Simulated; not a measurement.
**HfRu: single-point calculation**

HfRu (2 atoms in the cell), computed with DFT r2SCAN, spin-orbit coupling, plane waves, PAW.

It belongs to a series of runs on one base structure; here: spin-orbit coupling: topological invariants. Figures and captions count atoms from 1; the log counts them from 0 in places.

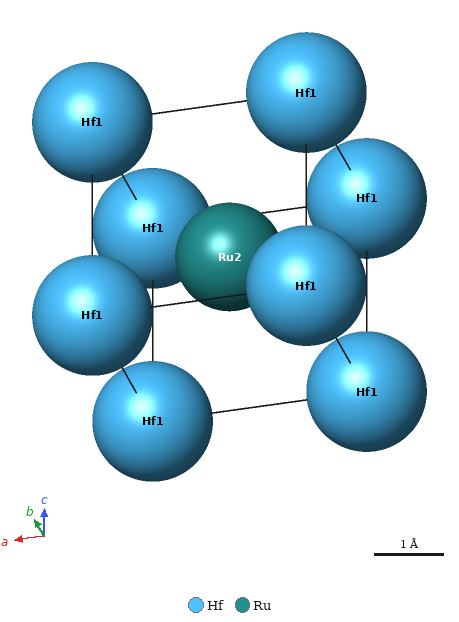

*The input geometry (spheres-only view of the cell of the calculation, seen at an oblique angle; atoms are numbered from 1 in the order of the input). An atom can appear more than once, as a periodic image.*

Input:
```yaml
crystal:
  lattice:
    - [3.2249994992, 0.0, 0.0]
    - [0.0, 3.2249994992, 0.0]
    - [0.0, 0.0, 3.2249994992]
  atoms:
    - { symbol: Hf, position: [0.0, 0.0, 0.0] }
    - { symbol: Ru, position: [0.5, 0.5, 0.5] }
basis:
  ecutwfc: 500
  ecutrho_ratio: 4
kpoints:
  mp_grid: { grid: [6, 6, 6] }
hamiltonian:
  xc: r2scan
scf:
  occupations: { method: gaussian, width: 0.05 }
output:
  forces: true
  stress: true
  eigenvalues: true
  populations: true
  topological_invariants: true
magnetization:
  noncollinear: true
  spin_orbit: true
```

Hardware: 4 threads of Arm Neoverse V2, 24 GiB of memory available, shared host.

Launched with:
```bash
dft run input.yaml --threads 4 --pin off --max-ram 9216MiB --backend cpu --events-out ev --progress --plain --runs-dir out
```

Output:
```
band count auto-derived: 64 (N_el = 42.0; filled up to band 42; 52 without output.topological_invariants, output.pair_interaction, output.eigenstates.de_dk, output.active_space.bands or, under a hybrid functional, output.transmission)
Engine: dft, aarch64-unknown-linux-gnu
Pseudopotentials: kind: paw_fr
Pseudopotential: Hf, paw_fr, valence charge 26, recommended cutoff 500 eV (meta_gga), Hf.paw#standard-fr
Pseudopotential: Ru, paw_fr, valence charge 16, recommended cutoff 500 eV (meta_gga), Ru.paw#standard-fr
Functional definition: r2SCAN
  parameter k0 = 0.174
  parameter k1 = 0.065
  parameter a1 = 4.9479
  exchange = r2scan_x(k0 = k0, k1 = k1, a1 = a1)
  correlation = r2scan_c
non-collinear run that drives no moment, with spin-orbit: no starting moment large enough to seed its density (crystal.atoms[].spin), no starting occupations that ask for one, no magnetisation constraint and no magnetic field, so the semilocal B_xc is pinned to zero
Crystal: 2 atoms, lattice volume = 33.542 Å³
Basis set: ecut = 500 eV, 847 PW (Γ), exchange–correlation on 96×96×96 points (64 copies of the dense FFT grid, shifted against one another)
Bands: 64, of which v1, the nominal top of the filled ones, is band 42 counted from 1 (41 counted from 0)
Symmetry: 48 space group operations + 48 with time reversal
Magnetic group: BNS 221.93 (UNI 1595), of the structure as read, at distance tolerance 3.2e-5 Å
k-points: 20 of 216
Projection manifold: j_resolved (fully-relativistic pseudo-atomic orbitals)
Non-local potential: Hf, projectors of the file, l = 0: 3, l = 1: 4, l = 2: 4, l = 3: 6
Non-local potential: Ru, projectors of the file, l = 0: 3, l = 1: 4, l = 2: 4, l = 3: 2
PAW form: soft (Blöchl's): semilocal exchange-correlation on the pseudo side does not see the compensation charge
PAW frozen core: Hf, regenerated for the run's functional (the file was generated under x = pbe(κ = 0.804, μ = 0.2195149727645171), c = pbe(β = 0.06672455060314922))
PAW frozen core: Ru, regenerated for the run's functional (the file was generated under x = pbe(κ = 0.804, μ = 0.2195149727645171), c = pbe(β = 0.06672455060314922))
PAW one-centre angular grid: Hf, 974 points (default); XC on 224 Gauss nodes
PAW one-centre angular grid: Ru, 590 points (default); XC on 224 Gauss nodes
Initial density: superposition of atomic densities (chi_scale 0.1, normalization cell, long waves kept (reshape's long-wave potential 0.00 eV rms))
Initial wavefunctions: pseudopotential atomic-orbital guess
Functional: x = r2scan, c = r2scan; τ floored in thin density (d = 2e-4 eV/Å³)
SCF iter   1: F=—  HF=-21600.048877 eV  |F-HF|=—  |Δ(HF+E_count)|=         —  Δρ=2.99e-1  dr2=5.26e1  dr2_τ=6.33e-1  dr2_m=0.00e0 (ungated)  ethr=3.10e-3  |M|=0.00e0 ∫|m|=0.00e0 μB  |m|>n=0.0e0 m-floor=0.0e0 τ_xc=0.0e0  β_m=0.30  ⟨swp⟩=5.5  Hψ=2585  notcnv=0  defer=116
preconditioner: auto → Kerker (q_TF=auto, 2.832 Å⁻¹)  [metal: Δε(μ)=0.010 eV  Ē_g=20.897 eV  σ=0.050 eV  W_gap=0.11  n_scr=18 (ndim 8)  ℏωp=35.1 eV  f_vac=0.000  D(μ)=1.87/eV (n_scr^D=18)]
spin=Noncollinear: Kerker preconditioning applied to the charge; magnetization (m_x, m_y, m_z) channels mix plain (no charge-response kernel on spin).
SCF iter   2: F=—  HF=-21593.385267 eV  |F-HF|=—  |Δ(HF+E_count)|=    6.66e0  Δρ=8.67e-2  dr2=3.13e0  dr2_τ=2.74e-1  dr2_m=0.00e0 (ungated)  ethr=3.10e-3  |M|=0.00e0 ∫|m|=0.00e0 μB  |m|>n=0.0e0 m-floor=0.0e0 τ_xc=0.0e0  β_m=0.34  ⟨swp⟩=2.7  Hψ=1260  notcnv=0  defer=304
preconditioner: auto → Resta (q_TF=auto, 2.832 Å⁻¹)  ε∞=4.2  [insulator: Δε(μ)=0.264 eV  Ē_g=19.561 eV  σ=0.050 eV  W_gap=0.54  n_scr=18 (ndim 8)  ℏωp=35.1 eV  f_vac=0.000  D(μ)=0.79/eV (n_scr^D=6)  ε∞_Penn≈4.2]
spin=Noncollinear: Resta preconditioning applied to the charge; magnetization (m_x, m_y, m_z) channels mix plain (no charge-response kernel on spin).
SCF iter   3: F=—  HF=-21593.295628 eV  |F-HF|=—  |Δ(HF+E_count)|=   8.96e-2  Δρ=3.16e-2  dr2=1.46e-1  dr2_τ=5.35e-3  dr2_m=0.00e0 (ungated)  ethr=3.10e-3  |M|=0.00e0 ∫|m|=0.00e0 μB  |m|>n=0.0e0 m-floor=0.0e0 τ_xc=0.0e0  β_m=0.42  ⟨swp⟩=2.9  Hψ=1001  notcnv=0  defer=314
SCF iter   4: F=—  HF=-21593.413336 eV  |F-HF|=—  |Δ(HF+E_count)|=   1.18e-1  Δρ=1.90e-2  dr2=1.08e-1  dr2_τ=2.70e-3  dr2_m=0.00e0 (ungated)  ethr=3.47e-4  |M|=0.00e0 ∫|m|=0.00e0 μB  |m|>n=0.0e0 m-floor=0.0e0 τ_xc=0.0e0  β_m=0.61  ⟨swp⟩=2.2  Hψ=1048  notcnv=0  defer=308
SCF iter   5: F=—  HF=-21593.448086 eV  |F-HF|=—  |Δ(HF+E_count)|=   3.48e-2  Δρ=7.91e-3  dr2=8.50e-3  dr2_τ=1.67e-4  dr2_m=0.00e0 (ungated)  ethr=2.57e-4  |M|=0.00e0 ∫|m|=0.00e0 μB  |m|>n=0.0e0 m-floor=0.0e0 τ_xc=0.0e0  β_m=0.69  ⟨swp⟩=2.0  Hψ=679  notcnv=0  defer=308
SCF iter   6: F=—  HF=-21593.453347 eV  |F-HF|=—  |Δ(HF+E_count)|=   5.26e-3  Δρ=3.22e-3  dr2=1.84e-3  dr2_τ=3.11e-5  dr2_m=0.00e0 (ungated)  ethr=2.02e-5  |M|=0.00e0 ∫|m|=0.00e0 μB  |m|>n=0.0e0 m-floor=0.0e0 τ_xc=0.0e0  β_m=0.79  ⟨swp⟩=2.1  Hψ=997  notcnv=0  defer=308
SCF iter   7: F=—  HF=-21593.453446 eV  |F-HF|=—  |Δ(HF+E_count)|=   9.89e-5  Δρ=8.76e-4  dr2=2.08e-4  dr2_τ=2.10e-6  dr2_m=0.00e0 (ungated)  ethr=4.38e-6  |M|=0.00e0 ∫|m|=0.00e0 μB  |m|>n=0.0e0 m-floor=0.0e0 τ_xc=0.0e0  β_m=0.85  ⟨swp⟩=3.0  Hψ=932  notcnv=0  defer=308
SCF iter   8: F=—  HF=-21593.453447 eV  |F-HF|=—  |Δ(HF+E_count)|=   1.08e-6  Δρ=3.67e-4  dr2=2.72e-5  dr2_τ=3.89e-7  dr2_m=0.00e0 (ungated)  ethr=4.96e-7  |M|=0.00e0 ∫|m|=0.00e0 μB  |m|>n=0.0e0 m-floor=0.0e0 τ_xc=0.0e0  β_m=0.93  ⟨swp⟩=2.5  Hψ=790  notcnv=0  defer=308
SCF iter   9: F=—  HF=-21593.453445 eV  |F-HF|=—  |Δ(HF+E_count)|=   1.83e-6  Δρ=1.07e-4  dr2=7.53e-6  dr2_τ=9.48e-8  dr2_m=0.00e0 (ungated)  ethr=6.47e-8  |M|=0.00e0 ∫|m|=0.00e0 μB  |m|>n=0.0e0 m-floor=0.0e0 τ_xc=0.0e0  β_m=0.96  ⟨swp⟩=2.0  Hψ=901  notcnv=0  defer=308
SCF iter  10: F=—  HF=-21593.453444 eV  |F-HF|=—  |Δ(HF+E_count)|=   8.58e-7  Δρ=2.55e-5  dr2=3.71e-7  dr2_τ=5.90e-9  dr2_m=0.00e0 (ungated)  ethr=1.79e-8  |M|=0.00e0 ∫|m|=0.00e0 μB  |m|>n=0.0e0 m-floor=0.0e0 τ_xc=0.0e0  β_m=0.98  ⟨swp⟩=2.2  Hψ=713  notcnv=0  defer=308
SCF iter  11: F=-21593.453444 eV  HF=-21593.453444 eV  |F-HF|=6.88e-10  |Δ(HF+E_count)|=   2.96e-8  Δρ=1.40e-6  dr2=6.84e-10  dr2_τ=1.87e-11  dr2_m=0.00e0 (ungated)  ethr=2.38e-10  |M|=0.00e0 ∫|m|=0.00e0 μB  |m|>n=0.0e0 m-floor=0.0e0 τ_xc=0.0e0  ⟨swp⟩=9.9  Hψ=3116  notcnv=0
Converged-ψ floor refinement (derivative, response, wavefunction or occupation consumer): ⟨swp⟩=5.8  Hψ=4686  notcnv=0
SCF 1 converged in 11 iterations: F = -21593.453444 eV  dr2 = 6.84e-10
  greatest PAW one-centre occupation: 0.997 electrons in one spin orbital (limit 2), on the Hf atom at site 0 (counted from 0), in its partial waves of l = 3
```

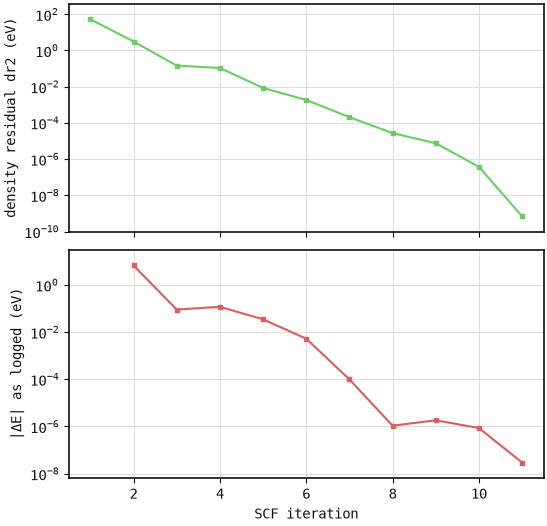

*Convergence of the self-consistent field: density residual dr2 and size of the energy change against the SCF iteration.*

The residual falls at every step.

```
NSCF: frozen V_eff on 10 k-points
SCF converged after 11 iterations
Magnetization: |M| = 0.0000 μB,  M = (+0.0000, +0.0000, +0.0000) μB
Absolute magnetization: 0.0000 μB (∫|m|)
  site 0: m = (+0.0000, +0.0000, +0.0000) μB, |m| = 0.0000 μB  (R = 1.15 Å)
  site 1: m = (+0.0000, +0.0000, +0.0000) μB, |m| = 0.0000 μB  (R = 1.15 Å)
Free energy (F): -21593.453444 eV
Harris-Foulkes:  -21593.453444 eV  (|F-HF|=6.88e-10)
Internal energy: -21593.451104 eV  (E = F + TS)
E sigma→0 (E₀):  -21593.452274 eV
Entropy (-TS):   -0.002340 eV (-1.170 meV/atom)
Fermi energy:    23.033214 eV
--- Per-component energies (eV) ---
  E_band       = 20.783126
  E_kinetic    = 941.219301
  E_local      = -6057.885744  (includes V_loc(G=0)·N_el)
  E_nonlocal   = -906.078949
  E_hartree    = 2691.360462
  E_xc         = -468.821769
  E_vxc        = -562.253156  (∫ρ·V_xc dr)
  E_paw        = -10400.154505  (= ΣΔE_a)
  E_vpaw       = 1189.677695  (= ΣTr[D̂ρ^β])
  E_aug_tail   = 0.000075  (compensation charges beyond the density's cutoff)
  E_vtau       = 33.383455  (kinetic-family band-sum trace: ∫τ·v_τ [+ j·A + Jᵃ·Aᵃ] dr)
  E_ewald      = -7393.096103
  E_core_change = 0.006127  (= ΣΔE_core)
  E_smearing   = -0.002340  (= −TS)
  E_closure    = -0.000000  (closes the sum)
  Σ components = -21593.453444   (vs F -21593.453444, Δ=0.00e0)
--- Forces (eV/Å), atoms counted from 1 ---
  atom   1  Hf    -0.00000000     0.00000000    -0.00000000
  atom   2  Ru     0.00000000    -0.00000000    -0.00000000
  max |Σ_I F_I| component: 1.53e-29 eV/Å
--- Stress (GPa, compression-positive) ---
        1.505042       0.000000       0.000000
        0.000000       1.505042       0.000000
        0.000000       0.000000       1.505042
  P = ⅓ Tr σ = 1.5050 GPa (15.050 kbar)
--- Band table (eV; the first three rows and the last of 20) ---
  k-point 0: bands = ["-51.9455", "-51.9455", "-40.7227", "-40.7227", "-23.4642", "-23.4642", "-20.1229", "-20.1229", "-20.1229", "-20.1229", "-14.2877", "-14.2877", "-6.5086", "-6.5086", "-6.5086", "-6.5086", "9.9247", "9.9247", "9.9247", "9.9247", "9.9252", "9.9252", "11.6682", "11.6682", "11.6682", "11.6682", "11.6777", "11.6777", "11.6784", "11.6784", "14.6082", "14.6082", "17.7159", "17.7159", "17.7159", "17.7159", "20.9920", "20.9920", "20.9920", "20.9920", "21.2184", "21.2184", "25.2436", "25.2436", "25.2436", "25.2436", "28.7224", "28.7224", "28.7224", "28.7224", "29.1926", "29.1926", "30.7179", "30.7179", "32.1667", "32.1667", "32.1667", "32.1667", "38.6217", "38.6217", "38.6328", "38.6328", "38.6328", "38.6328"]
  k-point 1: bands = ["-51.9437", "-51.9437", "-40.7189", "-40.7189", "-23.4682", "-23.4682", "-20.1381", "-20.1381", "-20.1191", "-20.1191", "-14.3082", "-14.3082", "-6.5979", "-6.5979", "-6.5057", "-6.5057", "9.9223", "9.9223", "9.9237", "9.9237", "9.9238", "9.9238", "11.6651", "11.6651", "11.6656", "11.6656", "11.6752", "11.6752", "11.6770", "11.6770", "15.2303", "15.2303", "18.0199", "18.0199", "18.1465", "18.1465", "20.9098", "20.9098", "21.0255", "21.0255", "21.2815", "21.2815", "24.5516", "24.5516", "25.4155", "25.4155", "26.8496", "26.8496", "27.2471", "27.2471", "28.5328", "28.5328", "30.2183", "30.2183", "33.7171", "33.7171", "34.5382", "34.5382", "38.6634", "38.6634", "39.7071", "39.7071", "39.7263", "39.7263"]
  k-point 2: bands = ["-51.9402", "-51.9402", "-40.7115", "-40.7115", "-23.4762", "-23.4762", "-20.1679", "-20.1679", "-20.1116", "-20.1116", "-14.3498", "-14.3498", "-6.7693", "-6.7693", "-6.5000", "-6.5000", "9.9175", "9.9175", "9.9211", "9.9211", "9.9225", "9.9225", "11.6541", "11.6541", "11.6597", "11.6597", "11.6698", "11.6698", "11.6830", "11.6830", "16.8382", "16.8382", "18.8360", "18.8360", "18.9202", "18.9202", "20.7862", "20.7862", "20.9880", "20.9880", "21.6068", "21.6068", "23.0426", "23.0426", "24.9920", "24.9920", "25.0582", "25.0582", "25.3777", "25.3777", "27.7631", "27.7631", "29.1067", "29.1067", "37.3232", "37.3232", "38.1861", "38.1861", "38.7480", "38.7480", "39.6041", "39.6041", "40.5584", "40.5584"]
  k-point 19: bands = ["-51.9260", "-51.9260", "-40.6712", "-40.6712", "-23.5250", "-23.5250", "-20.2054", "-20.2054", "-20.2054", "-20.2054", "-14.4898", "-14.4898", "-6.9195", "-6.9195", "-6.9195", "-6.9195", "9.9234", "9.9234", "9.9234", "9.9234", "9.9299", "9.9299", "11.6606", "11.6606", "11.6737", "11.6737", "11.6827", "11.6827", "11.6827", "11.6827", "19.2859", "19.2859", "19.7087", "19.7087", "19.7087", "19.7087", "20.8982", "20.8982", "20.9997", "20.9997", "20.9997", "20.9997", "23.0920", "23.0920", "23.0920", "23.0920", "29.5835", "29.5835", "29.5835", "29.5835", "30.3398", "30.3398", "32.3399", "32.3399", "32.7570", "32.7570", "33.4534", "33.4534", "33.4534", "33.4534", "37.0692", "37.0692", "37.0692", "37.0692"]
--- Löwdin populations: 2 sites ---
  site symbol       q [e]
     0     Hf     25.7105
     1     Ru     16.0963
  spilling = 0.004602 (of n_electrons = 42.000000)
--- Topological invariants of the lowest 42 bands, as many as the electrons (of this functional, at the state reached) ---
  no Z2 indices: the filled and the empty bands are not found separated everywhere
  by the parities at the time-reversal-invariant momenta: Z2 = 1;(000), z4 = 1, if the filled and the empty bands are apart between them
  bands 42 and 43 are not found separated in these cells of the mesh, within one of each symmetry-equivalent set of those that the search began with, neighbours on one line: 1
    smallest gap kept 0.0011 eV, known to 2.3e-4 eV, at k = (0.1878, 0.5000, 0.4999) in reciprocal vectors, cells: 1
  unless the bands touch there, this mesh does not resolve the cell: use a denser kpoints.mp_grid
  smallest direct gap kept (no minimum is searched for): 0.0011 eV, known to 2.3e-4 eV, at k = (0.1878, 0.5000, 0.4999) in reciprocal vectors
  plane       ν
  k1 = 0      1
  k1 = 1/2    –   in a cell that reaches it, or an image of one, bands 42 and 43 are not found separated: smallest gap kept 0.0011 eV, known to 2.3e-4 eV, at k = (0.1878, 0.5000, 0.4999) in reciprocal vectors
  k2 = 0      1
  k2 = 1/2    –   in a cell that reaches it, or an image of one, bands 42 and 43 are not found separated: smallest gap kept 0.0011 eV, known to 2.3e-4 eV, at k = (0.1878, 0.5000, 0.4999) in reciprocal vectors
  k3 = 0      1
  k3 = 1/2    –   in a cell that reaches it, or an image of one, bands 42 and 43 are not found separated: smallest gap kept 0.0011 eV, known to 2.3e-4 eV, at k = (0.1878, 0.5000, 0.4999) in reciprocal vectors
```

File populations.tsv:
```
# site	symbol	l	j	q
# orbitals = lowdin
# n_electrons = 42.000000
# spilling = 0.004602
0	Hf	0_5S	0.5	1.953366
0	Hf	0_6S	0.5	0.816800
0	Hf	1_5P	0.5	1.997055
0	Hf	1_5P	1.5	3.989124
0	Hf	2_5D	1.5	1.230824
0	Hf	2_5D	2.5	1.727137
0	Hf	3_4F	2.5	5.998396
0	Hf	3_4F	3.5	7.997763
1	Ru	0_4S	0.5	1.940263
1	Ru	0_5S	0.5	0.767299
1	Ru	1_4P	0.5	1.993399
1	Ru	1_4P	1.5	3.985992
1	Ru	2_4D	1.5	3.074842
1	Ru	2_4D	2.5	4.334456
```

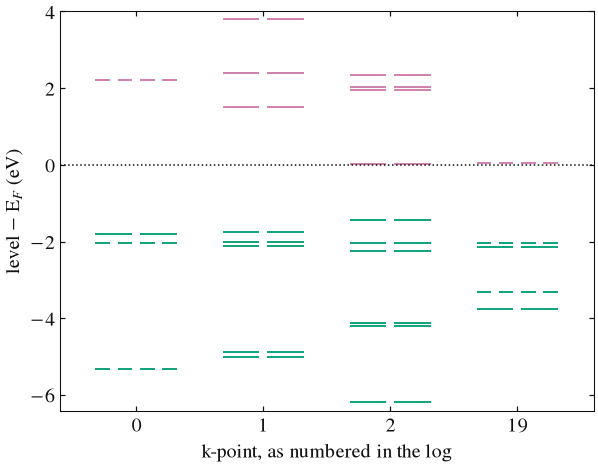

*Kohn–Sham levels near the Fermi level (dotted) at the few k-points that the log prints; levels within 0.02 eV of each other stand side by side.*

The system is metallic on the full mesh.

Results in brief:

| quantity | value |
| --- | --- |
| outcome | converged |
| space group (tolerance 0.01 Å) | Pm-3m (221) |
| electrons treated | 42 |
| free energy | −21593.4534 eV |
| Fermi energy | 23.033 eV |
| gap on the k-point mesh | none (metallic) |
| net moment of the cell | 0.00 μB |
| integrated absolute moment | 0.00 μB |
| pressure | 1.51 GPa |
| largest force (length of the vector) | under 0.001 eV/Å |
| wall time | 33 s (CPU time 1.9 min) |
| peak memory | 0.85 GiB |
